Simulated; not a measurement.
# Thickness series of a Os/BeO/Rh junction

Aim: the conductance of Os/BeO/Rh junctions as the barrier thickens. The lower electrode is Os hcp(0001), the upper one Rh fcc(111); the barrier is BeO wurtzite(0001) (whole bilayers). In the first transport cell, after relaxation, the nearest pair of electrode and barrier is Os–O at 2.15 Å, along the normal, at the lower face and Rh–Be at 2.46 Å, along the normal, at the upper one. All share a net of side 2.75 Å, which strains the lower electrode by +0.0 %, the upper one by +1.5 % and the barrier by +1.5 %, against typed lattice constants near PBE's. The first steps treat the bulk electrodes alone.

Program: an electronic-structure code. Level of theory: PBE DFT, plane waves, PAW files, in the first sound run; inputs show where later runs differ. Results are calculated unless marked as measured.

### 1. Starting point

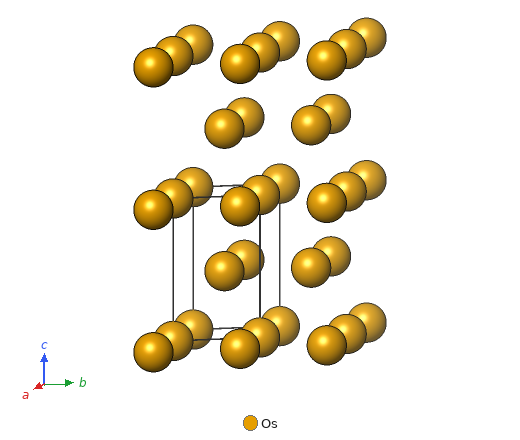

The starting structure, seen slightly off an axis (osmium orange). 2×2×2 cells are drawn. Some periodic images of atoms are drawn too.

### 2. The strained electrode, 2 atoms, electrode Os hcp(0001)

The electrode is held to the junction's net and relaxed along the normal; its spacing is used for the ideal lead layers.

Contents of input.yaml:

```yaml
crystal:
  lattice:
    - [2.75, 0.0, 0.0]
    - [-1.375, 2.3815698604, 0.0]
    - [0.0, 0.0, 4.35]
  atoms:
    - { symbol: Os, position: [0.0, 0.0, 0.0] }
    - { symbol: Os, position: [0.3333333333, 0.6666666667, 0.5] }
kpoints:
  mp_grid: { grid: [18, 18, 7] }
scf:
  occupations: { method: fermi_dirac, width: 0.1 }
  max_iter: 150
hamiltonian:
  xc: pbe
relax:
  f_tol: 0.01
  max_steps: 40
  cell: { fix: [a, b, angles] }
```

Run with:

```sh
dft run input.yaml --threads 4 --pin off --max-ram 12288MiB --backend cpu --events-out ev --progress --plain --runs-dir out
```

Numbers of over 12 decimals in the logs are rounded to 6 here.

Log:

```text
Engine: dft, aarch64-unknown-linux-gnu
Pseudopotentials: kind: paw
Pseudopotential: Os, paw, valence charge 16, recommended cutoff 420 eV (normal), Os.paw
Functional definition: PBE
  parameter kappa = 0.804
  parameter beta = 0.066725
  exchange = pbe_x(kappa = kappa, mu = beta*pi^2/3)
  correlation = pbe_c(beta = beta)
Crystal: 2 atoms, lattice volume = 28.490 Å³
Basis set: ecut = 420 eV, 573 PW (Γ), exchange–correlation on 40×40×60 points (8 copies of the dense FFT grid, shifted against one another)
Bands: 20, of which v1, the nominal top of the filled ones, is band 16 counted from 1 (15 counted from 0)
Symmetry: 24 space group operations
Space group: P63/mmc (ITA 194), of the structure as read, at distance tolerance 3.1e-5 Å
k-points: 148 of 2268
Non-local potential: Os, projectors of the file, l = 0: 3, l = 1: 2, l = 2: 2, l = 3: 1
PAW form: soft (Blöchl's): semilocal exchange-correlation on the pseudo side does not see the compensation charge
PAW one-centre angular grid: Os, 590 points (default); XC on 64 Gauss nodes
Initial density: superposition of atomic densities (neutral atoms: chi_scale 0, normalization atom), corrected by the library's trained network
Initial wavefunctions: pseudopotential atomic-orbital guess
Functional: x = pbe(κ = 0.804, μ = 0.219515), c = pbe(β = 0.066725)
SCF iter   1: F=—  HF=-22769.108545 eV  |F-HF|=—  |Δ(HF+E_count)|=         —  Δρ=9.17e-3  dr2=8.54e-3  ethr=1.77e-3  ⟨swp⟩=4.6  Hψ=11513  notcnv=0
preconditioner: auto → none  [metal: Δε(μ)=0.039 eV  Ē_g=6.710 eV  σ=0.100 eV  W_gap=0.10  n_scr=8 (ndim 8)  ℏωp=27.8 eV  f_vac=0.000  D(μ)=1.34/eV (n_scr^D=10)  sad-step TF]
SCF iter   2: F=—  HF=-22769.111787 eV  |F-HF|=—  |Δ(HF+E_count)|=   3.24e-3  Δρ=5.38e-3  dr2=2.90e-3  ethr=2.67e-5  ⟨swp⟩=1.9  Hψ=5030  notcnv=0
SCF iter   3: F=—  HF=-22769.113310 eV  |F-HF|=—  |Δ(HF+E_count)|=   1.52e-3  Δρ=2.40e-4  dr2=8.39e-6  ethr=9.07e-6  ⟨swp⟩=2.0  Hψ=4162  notcnv=0
SCF iter   4: F=—  HF=-22769.113288 eV  |F-HF|=—  |Δ(HF+E_count)|=   2.23e-5  Δρ=4.52e-5  dr2=2.98e-7  ethr=2.62e-8  ⟨swp⟩=2.1  Hψ=4267  notcnv=0
iter 5 did not close the SCF: its close was put off for the readings that it lacked (scf_convergence_deferred on its scf_iter line)
SCF iter   5: F=-22769.113288 eV  HF=-22769.113288 eV  |F-HF|=1.06e-9  |Δ(HF+E_count)|=   1.42e-8  Δρ=5.74e-6  dr2=4.63e-9  ethr=9.31e-10  ⟨swp⟩=2.1  Hψ=4318  notcnv=0
SCF iter   6: F=-22769.113288 eV  HF=-22769.113288 eV  |F-HF|=1.24e-10  |Δ(HF+E_count)|=  1.46e-10  Δρ=1.33e-6  dr2=2.54e-10  ethr=1.45e-11  ⟨swp⟩=1.1  Hψ=9469  notcnv=0
SCF 1 converged in 6 iterations: F = -22769.113288 eV  dr2 = 2.54e-10
  greatest PAW one-centre occupation: 1.000 electrons in one spin orbital (limit 2), on the Os atom at site 1 (counted from 0), in its partial waves of l = 0
relax step   1: F+E_penalty+E_count = -22769.11328757 eV  Δ(F+E_penalty+E_count) = +0.000e0 eV  max|allowed force component| = 6.939e-17 eV/Å  Δτ_max = 0.0000 Å  P = +1.026 GPa  Ω = 28.490 Å³  fix = [a, b, alpha, beta, gamma]  reactions: a +1.319, b +1.319 GPa  (6 SCF iters, dr2 threshold 1.00e-7 eV, accepted)
Crystal: 2 atoms, lattice volume = 28.531 Å³
Initial density: handed on by an earlier stage of this run
Initial wavefunctions: those handed on with the density
iter 1 solved again at ethr=6.06e-9 eV; its pass at ethr=3.10e-3 eV (dr2=1.94e-6 eV) is discarded
SCF iter   1: F=—  HF=-22769.113249 eV  |F-HF|=—  |Δ(HF+E_count)|=         —  Δρ=1.42e-4  dr2=4.22e-6  ethr=6.06e-9  ⟨swp⟩=3.0  Hψ=16198  notcnv=0
preconditioner: auto → none  [metal: Δε(μ)=0.035 eV  Ē_g=6.683 eV  σ=0.100 eV  W_gap=0.09  n_scr=8 (ndim 8)  ℏωp=27.8 eV  f_vac=0.000  D(μ)=1.34/eV (n_scr^D=10)]
SCF iter   2: F=—  HF=-22769.113225 eV  |F-HF|=—  |Δ(HF+E_count)|=   2.39e-5  Δρ=5.79e-5  dr2=4.49e-7  ethr=6.06e-9  ⟨swp⟩=2.2  Hψ=4309  notcnv=0
iter 3 did not close the SCF: its close was put off for the readings that it lacked (scf_convergence_deferred on its scf_iter line)
SCF iter   3: F=-22769.113225 eV  HF=-22769.113225 eV  |F-HF|=5.97e-9  |Δ(HF+E_count)|=   2.25e-8  Δρ=1.21e-5  dr2=1.28e-8  ethr=1.40e-9  ⟨swp⟩=2.1  Hψ=3810  notcnv=0
iter 4 did not close the SCF: its close was put off for the readings that it lacked (scf_convergence_deferred on its scf_iter line)
SCF iter   4: F=-22769.113225 eV  HF=-22769.113225 eV  |F-HF|=7.28e-12  |Δ(HF+E_count)|=   6.62e-9  Δρ=9.89e-7  dr2=7.78e-11  ethr=4.01e-11  ⟨swp⟩=2.1  Hψ=4596  notcnv=0
iter 5 did not close the SCF: its close was put off for the readings that it lacked (scf_convergence_deferred on its scf_iter line)
SCF iter   5: F=-22769.113225 eV  HF=-22769.113225 eV  |F-HF|=1.09e-11  |Δ(HF+E_count)|=  1.82e-11  Δρ=1.77e-7  dr2=6.29e-12  ethr=1.00e-12  ⟨swp⟩=1.5  Hψ=3573  notcnv=0
SCF iter   6: F=-22769.113225 eV  HF=-22769.113225 eV  |F-HF|=3.64e-12  |Δ(HF+E_count)|=  7.28e-12  Δρ=2.60e-8  dr2=7.75e-14  ethr=1.00e-12  ⟨swp⟩=1.0  Hψ=6512  notcnv=0
SCF 2 converged in 6 iterations: F = -22769.113225 eV  dr2 = 7.75e-14
relax step   2: F+E_penalty+E_count = -22769.11322481 eV  Δ(F+E_penalty+E_count) = +6.276e-5 eV  max|allowed force component| = 5.089e-17 eV/Å  Δτ_max = 0.0000 Å  P = +0.418 GPa  Ω = 28.531 Å³  energy of the carried Pulay correction = -2.394e-5 eV  fix = [a, b, alpha, beta, gamma]  (6 SCF iters, dr2 threshold 2.00e-7 eV, rejected (line search))
Crystal: 2 atoms, lattice volume = 28.505 Å³
iter 1 solved again at ethr=2.39e-9 eV; its pass at ethr=3.10e-3 eV (dr2=7.65e-7 eV) is discarded
SCF iter   1: F=—  HF=-22769.113323 eV  |F-HF|=—  |Δ(HF+E_count)|=         —  Δρ=8.93e-5  dr2=1.66e-6  ethr=2.39e-9  ⟨swp⟩=3.0  Hψ=16197  notcnv=0
preconditioner: auto → none  [metal: Δε(μ)=0.038 eV  Ē_g=6.692 eV  σ=0.100 eV  W_gap=0.09  n_scr=8 (ndim 8)  ℏωp=27.8 eV  f_vac=0.000  D(μ)=1.34/eV (n_scr^D=10)]
SCF iter   2: F=—  HF=-22769.113300 eV  |F-HF|=—  |Δ(HF+E_count)|=   2.34e-5  Δρ=3.62e-5  dr2=1.77e-7  ethr=2.39e-9  ⟨swp⟩=2.3  Hψ=4465  notcnv=0
SCF iter   3: F=—  HF=-22769.113300 eV  |F-HF|=—  |Δ(HF+E_count)|=   7.65e-9  Δρ=7.49e-6  dr2=4.92e-9  ethr=5.54e-10  ⟨swp⟩=2.1  Hψ=3868  notcnv=0
SCF iter   4: F=—  HF=-22769.113300 eV  |F-HF|=—  |Δ(HF+E_count)|=   2.50e-9  Δρ=6.06e-7  dr2=2.73e-11  ethr=1.54e-11  ⟨swp⟩=2.1  Hψ=4609  notcnv=0
iter 5 did not close the SCF: its close was put off for the readings that it lacked (scf_convergence_deferred on its scf_iter line)
SCF iter   5: F=-22769.113300 eV  HF=-22769.113300 eV  |F-HF|=3.64e-12  |Δ(HF+E_count)|=  1.82e-11  Δρ=9.72e-8  dr2=1.92e-12  ethr=1.00e-12  ⟨swp⟩=1.0  Hψ=2960  notcnv=0
iter 6 did not close the SCF: its close was put off for the readings that it lacked (scf_convergence_deferred on its scf_iter line)
SCF iter   6: F=-22769.113300 eV  HF=-22769.113300 eV  |F-HF|=3.64e-12  |Δ(HF+E_count)|=  7.28e-12  Δρ=1.72e-8  dr2=4.12e-14  ethr=1.00e-12  ⟨swp⟩=1.0  Hψ=2960  notcnv=0
iter 7 did not close the SCF: its close was put off for the readings that it lacked (scf_convergence_deferred on its scf_iter line)
SCF iter   7: F=-22769.113300 eV  HF=-22769.113300 eV  |F-HF|=7.28e-12  |Δ(HF+E_count)|=  1.09e-11  Δρ=3.50e-9  dr2=3.04e-15  ethr=1.00e-12  ⟨swp⟩=1.0  Hψ=2960  notcnv=0
iter 8 did not close the SCF: its close was put off for the readings that it lacked (scf_convergence_deferred on its scf_iter line)
SCF iter   8: F=-22769.113300 eV  HF=-22769.113300 eV  |F-HF|=1.46e-11  |Δ(HF+E_count)|=  1.09e-11  Δρ=7.36e-10  dr2=1.45e-16  ethr=1.00e-12  ⟨swp⟩=1.0  Hψ=2960  notcnv=0
SCF iter   9: F=-22769.113300 eV  HF=-22769.113300 eV  |F-HF|=0.00e0  |Δ(HF+E_count)|=  1.09e-11  Δρ=1.84e-10  dr2=8.62e-18  ethr=1.00e-12  ⟨swp⟩=2.0  Hψ=7299  notcnv=0
SCF 3 converged in 9 iterations: F = -22769.113300 eV  dr2 = 8.62e-18
relax step   3: F+E_penalty+E_count = -22769.11329991 eV  Δ(F+E_penalty+E_count) = -1.234e-5 eV  max|allowed force component| = 1.018e-16 eV/Å  Δτ_max = 0.0000 Å  P = +0.798 GPa  Ω = 28.505 Å³  energy of the carried Pulay correction = -8.957e-6 eV  fix = [a, b, alpha, beta, gamma]  reactions: a +1.198, b +1.198 GPa  (9 SCF iters, accepted)
Initial wavefunctions: pseudopotential atomic-orbital guess (no wavefunctions were taken with the density)
iter 1 solved again at ethr=7.65e-9 eV; its pass at ethr=3.10e-3 eV (dr2=2.45e-6 eV) is discarded
SCF iter   1: F=—  HF=-22769.113332 eV  |F-HF|=—  |Δ(HF+E_count)|=         —  Δρ=2.39e-6  dr2=2.64e-10  ethr=7.65e-9  ⟨swp⟩=3.2  Hψ=20646  notcnv=0
preconditioner: auto → none  [metal: Δε(μ)=0.038 eV  Ē_g=6.691 eV  σ=0.100 eV  W_gap=0.09  n_scr=8 (ndim 8)  ℏωp=27.8 eV  f_vac=0.000  D(μ)=1.34/eV (n_scr^D=10)]
SCF iter   2: F=—  HF=-22769.113309 eV  |F-HF|=—  |Δ(HF+E_count)|=   2.30e-5  Δρ=9.04e-7  dr2=3.41e-11  ethr=1.00e-12  ⟨swp⟩=3.0  Hψ=6221  notcnv=0
iter 3 did not close the SCF: its close was put off for the readings that it lacked (scf_convergence_deferred on its scf_iter line)
SCF iter   3: F=-22769.113309 eV  HF=-22769.113309 eV  |F-HF|=7.28e-12  |Δ(HF+E_count)|=  1.09e-11  Δρ=2.28e-7  dr2=2.22e-12  ethr=1.00e-12  ⟨swp⟩=1.0  Hψ=2960  notcnv=0
iter 4 did not close the SCF: its close was put off for the readings that it lacked (scf_convergence_deferred on its scf_iter line)
SCF iter   4: F=-22769.113309 eV  HF=-22769.113309 eV  |F-HF|=1.82e-11  |Δ(HF+E_count)|=  7.28e-12  Δρ=4.60e-8  dr2=1.10e-13  ethr=1.00e-12  ⟨swp⟩=1.0  Hψ=2960  notcnv=0
iter 5 did not close the SCF: its close was put off for the readings that it lacked (scf_convergence_deferred on its scf_iter line)
SCF iter   5: F=-22769.113309 eV  HF=-22769.113309 eV  |F-HF|=7.28e-12  |Δ(HF+E_count)|=  3.64e-12  Δρ=7.96e-9  dr2=8.77e-15  ethr=1.00e-12  ⟨swp⟩=1.0  Hψ=2960  notcnv=0
iter 6 did not close the SCF: its close was put off for the readings that it lacked (scf_convergence_deferred on its scf_iter line)
SCF iter   6: F=-22769.113309 eV  HF=-22769.113309 eV  |F-HF|=7.28e-12  |Δ(HF+E_count)|=  7.28e-12  Δρ=1.71e-9  dr2=3.12e-16  ethr=1.00e-12  ⟨swp⟩=1.0  Hψ=2960  notcnv=0
SCF iter   7: F=-22769.113309 eV  HF=-22769.113309 eV  |F-HF|=3.64e-12  |Δ(HF+E_count)|=    0.00e0  Δρ=4.66e-10  dr2=1.29e-17  ethr=1.00e-12  ⟨swp⟩=1.9  Hψ=6987  notcnv=0
SCF 4 converged in 7 iterations: F = -22769.113309 eV  dr2 = 1.29e-17
relax step   4: F+E_penalty+E_count = -22769.11330877 eV  Δ(F+E_penalty+E_count) = -8.855e-6 eV  max|allowed force component| = 1.018e-16 eV/Å  Δτ_max = 0.0000 Å  P = +0.798 GPa  Ω = 28.505 Å³  fix = [a, b, alpha, beta, gamma]  reactions: a +1.197, b +1.197 GPa  stress off target by 2.20e-3 GPa on what of the cell is left free  SCF on the basis re-selected at this cell (its energy is not comparable with the rows above)  (7 SCF iters)
basis re-selected at this cell: Δ(F+E_penalty+E_count) = -8.855e-6 eV, ΔP = -0.001 GPa vs the last step (what re-selecting the basis moved, of the pressure what is left beyond the Pulay correction that the steps carried, after the strain that the cell walked since its last selection, with what the two solves' SCF thresholds leave and, on support functions, any second-order correction that the steps lacked; it is no m [...]
SCF converged after 7 iterations
Free energy (F): -22769.113309 eV
Harris-Foulkes:  -22769.113309 eV  (|F-HF|=3.64e-12)
Internal energy: -22769.069987 eV  (E = F + TS)
E sigma→0 (E₀):  -22769.091648 eV
Entropy (-TS):   -0.043322 eV (-21.661 meV/atom)
Fermi energy:    25.468979 eV
--- Per-component energies (eV) ---
  E_band       = -146.216692
  E_kinetic    = 1123.200815
  E_local      = -1603.113594  (includes V_loc(G=0)·N_el)
  E_nonlocal   = -4.074113
  E_hartree    = 662.327791
  E_xc         = -533.426208
  E_vxc        = -568.146090  (∫ρ·V_xc dr)
  E_paw        = -18023.426234  (= ΣΔE_a)
  E_vpaw       = -418.739104  (= ΣTr[D̂ρ^β])
  E_aug_tail   = -0.000188  (compensation charges beyond the density's cutoff)
  E_ewald      = -4390.558256
  E_smearing   = -0.043322  (= −TS)
  E_closure    = 0.000000  (closes the sum)
  Σ components = -22769.113309   (vs F -22769.113309, Δ=0.00e0)
--- Forces (eV/Å), atoms counted from 1 ---
  atom   1  Os    -0.00000000     0.00000000     0.00000000
  atom   2  Os     0.00000000    -0.00000000     0.00000000
  max |Σ_I F_I| component: 1.85e-17 eV/Å
--- Stress (GPa, compression-positive) ---
        1.197367      -0.000000       0.000000
        0.000000       1.197367       0.000000
        0.000000       0.000000      -0.002196
  P = ⅓ Tr σ = 0.7975 GPa (7.975 kbar)
--- Relaxed structure (3 steps of the walk, 2 accepted, 1 SCFs on fresh bases) ---
  F+E_penalty+E_count = -22769.11330877 eV   max|allowed force component| = 1.018e-16 eV/Å   (the final SCF, on the basis selected at the relaxed cell)
  cell:  # Å, volume = 28.5051 Å³
    - [2.750000, 0, 0.0]
    - [-1.375000, 2.381570, 0.0]
    - [0.0, 0.0, 4.352375]
  atoms:
    - { symbol: Os, position: [9.251858539620026e-18, -5.0885221963063406e-17, 0.0] }
    - { symbol: Os, position: [0.333333, 0.666667, 0.5] }
```

It took 3.3 s on 4 threads of Arm Neoverse V2, shared host; peak memory 0.32 GiB; 12 s of CPU time.

Little changed from the start: no atom moved by 0.005 Å and no cell edge by 0.1 %.

This step gave:

| Property | Result |
| --- | --- |
| free energy | -22769.1133 eV |
| Fermi energy | 25.47 eV |
| pressure | 0.7975 GPa |

(Continued in part 2 of 5.)

[Logs are printed without paths, hosts, clocks, repeated set-up lines and the standing remarks that a program may print on its own settings, such as how far it seeks lower states.]

[Hosts, paths, dates, database ids (printed as entryN), source tags and the programs' standing remarks are cut or masked in the printed files.]
